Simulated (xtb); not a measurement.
# GFN1-xTB run of VBrF3 (SMILES [F][V]([F])([F])[Br])

Aim: the vertical doublet–quartet gap of VBrF3 at GFN1-xTB, from 2 runs. 

The results are computed with xtb 6.7.1.

1 further run of the same task is left out (set aside as unsound or not needed).

## (1) The structure to begin with

VBrF3: 5 atoms, total charge 0, spin state doublet. SMILES: `[F][V]([F])([F])[Br]`. Geometry: a GFN2-xTB relaxation, a rough one for these elements and not checked as a minimum.

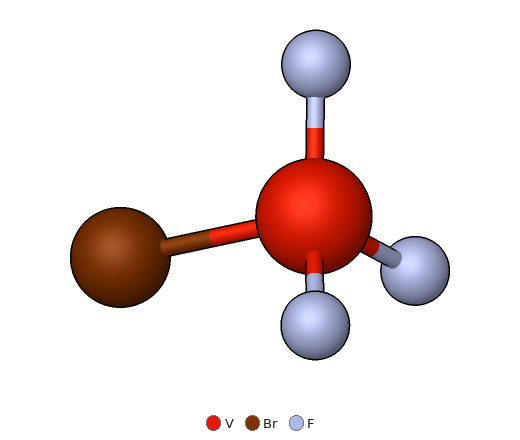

The structure, seen from a chosen angle (vanadium red, bromine brown, fluorine light blue).

## (2) Energy and gradient at GFN1-xTB

coord

```
$coord
      0.150800144745     -0.259780650352     -0.532354746568  v
      0.084603038599     -0.152236336600      3.783798619338  br
      3.077910322745      0.394650403867     -0.995658900543  f
     -1.444620033231      2.493625902272     -1.256648975615  f
     -1.868693472859     -2.476240421926     -0.999154893873  f
$end
```

Run with:

```sh
$ xtb --json --gfn 1 -c 0 --uhf 1 --grad --parallel 1 -- coord > run.log 2> xtb.err
```

The program printed:

```text
* xtb version 6.7.1
[...]
          :  # basis functions                  32          :
[...]
          :  # electrons                        33          :
[...]
          :  Hamiltonian                  GFN1-xTB          :
[...]
          :  net charge                          0          :
          :  unpaired electrons                  1          :
[...]
   *** convergence criteria satisfied after 39 iterations ***
[...]
         ::                     SUMMARY                     ::
         :::::::::::::::::::::::::::::::::::::::::::::::::::::
         :: total energy             -20.740228344609 Eh    ::
         :: gradient norm              0.039838518852 Eh/a0 ::
         :: HOMO-LUMO gap              0.563639946871 eV    ::
         ::.................................................::
         :: SCC energy               -20.769130061309 Eh    ::
         :: -> electrostatic           0.125255143755 Eh    ::
         :: repulsion energy           0.030314745431 Eh    ::
         :: dispersion energy         -0.001413028731 Eh    ::
         :: halogen bond corr.         0.000000000000 Eh    ::
         :: add. restraining           0.000000000000 Eh    ::
         :: total charge              -0.000000000251 e     ::
         :::::::::::::::::::::::::::::::::::::::::::::::::::::
[...]
        17        1.0000           -0.4532094             -12.3325 (HOMO)
        18        0.0000           -0.4324960             -11.7688 (LUMO)
[...]
     #   Z sym  total        # sym  WBO       # sym  WBO       # sym  WBO
 ---------------------------------------------------------------------------
     1  23 v    4.639 --     2 br   1.277     5 f    1.133     3 f    1.133
                             4 f    1.097
     2  35 br   1.516 --     1 v    1.277
     3   9 f    1.281 --     1 v    1.133
     4   9 f    1.269 --     1 v    1.097
     5   9 f    1.281 --     1 v    1.133
 ---------------------------------------------------------------------------
[...]
          | TOTAL ENERGY              -20.740228344609 Eh   |
          | GRADIENT NORM               0.039838518852 Eh/α |
          | HOMO-LUMO GAP               0.563639946871 eV   |
           -------------------------------------------------
[...]
```

Standard error:

```text
normal termination of xtb
```

Wall time 0.072 s (1 thread of AMD EPYC 7R13 (Zen 3), shared host).

## (3) The quartet, same level

xcontrol

```
$chrg 0
$spin 3
$end
```

struc.xyz

```xyz
5
start
V      0.07980000    -0.13747000    -0.28171000
Br     0.04477000    -0.08056000     2.00230000
F      1.62876000     0.20884000    -0.52688000
F     -0.76446000     1.31957000    -0.66499000
F     -0.98887000    -1.31037000    -0.52873000
```

Run with:

```sh
$ xtb struc.xyz --gfn 1 -I xcontrol --grad > xtb.out 2> xtb.err
```

The program printed:

```text
* xtb version 6.7.1
[...]
          :  # basis functions                  32          :
[...]
          :  # electrons                        33          :
[...]
          :  Hamiltonian                  GFN1-xTB          :
[...]
          :  net charge                          0          :
          :  unpaired electrons                  3          :
[...]
   *** convergence criteria satisfied after 46 iterations ***
[...]
         ::                     SUMMARY                     ::
         :::::::::::::::::::::::::::::::::::::::::::::::::::::
         :: total energy             -20.602384936547 Eh    ::
         :: gradient norm              0.128580896112 Eh/a0 ::
         :: HOMO-LUMO gap              0.099213864491 eV    ::
         ::.................................................::
         :: SCC energy               -20.631286653249 Eh    ::
         :: -> electrostatic           0.116978879097 Eh    ::
         :: repulsion energy           0.030314745432 Eh    ::
         :: dispersion energy         -0.001413028731 Eh    ::
         :: halogen bond corr.         0.000000000000 Eh    ::
         :: add. restraining           0.000000000000 Eh    ::
         :: total charge               0.000000000392 e     ::
         :::::::::::::::::::::::::::::::::::::::::::::::::::::
[...]
        18        0.8720           -0.4117690             -11.2048 (HOMO)
        19        0.1280           -0.4081230             -11.1056 (LUMO)
[...]
     #   Z sym  total        # sym  WBO       # sym  WBO       # sym  WBO
 ---------------------------------------------------------------------------
     1  23 V    3.626 --     3 F    0.963     5 F    0.963     2 Br   0.854
                             4 F    0.846
     2  35 Br   1.139 --     1 V    0.854
     3   9 F    1.124 --     1 V    0.963
     4   9 F    1.007 --     1 V    0.846
     5   9 F    1.124 --     1 V    0.963
 ---------------------------------------------------------------------------
[...]
          | TOTAL ENERGY              -20.602384936547 Eh   |
          | GRADIENT NORM               0.128580896112 Eh/α |
          | HOMO-LUMO GAP               0.099213864491 eV   |
           -------------------------------------------------
[...]
```

Standard error:

```text
normal termination of xtb
```

Wall time 0.091 s (1 thread of AMD EPYC 7R13 (Zen 3), shared host).

## (4) What came out

At GFN1-xTB:

| quantity | value |
| --- | --- |
| doublet: total energy | -20.74023 Eh |
| doublet: dipole moment | 1.06 D |
| doublet: HOMO energy (partly filled) | -12.33 eV |
| doublet: LUMO energy | -11.77 eV |
| doublet: dispersion energy | -3.71 kJ/mol |
| doublet: largest force on an atom | 1.655 eV/Å |
| quartet: total energy | -20.60238 Eh |
| quartet: dipole moment | 2.92 D |
| quartet: HOMO energy (partly filled) | -11.20 eV |
| quartet: LUMO energy | -11.11 eV |
| quartet: dispersion energy | -3.71 kJ/mol |
| quartet: largest force on an atom | 4.737 eV/Å |
| vertical energy of the quartet above the doublet | 3.751 eV |

In words: The method runs without spin polarisation, so open shells lack the exchange term that lowers high spin: such gaps come out too high and can have the wrong sign. The largest force (doublet) is 1.65 eV/Å: the shape isn't a stationary point for this species at this level. At this shape the quartet lies 3.75 eV (362 kJ/mol) above the doublet. Mulliken charges (quartet) run from -0.27 on F5 to +0.63 on V1.
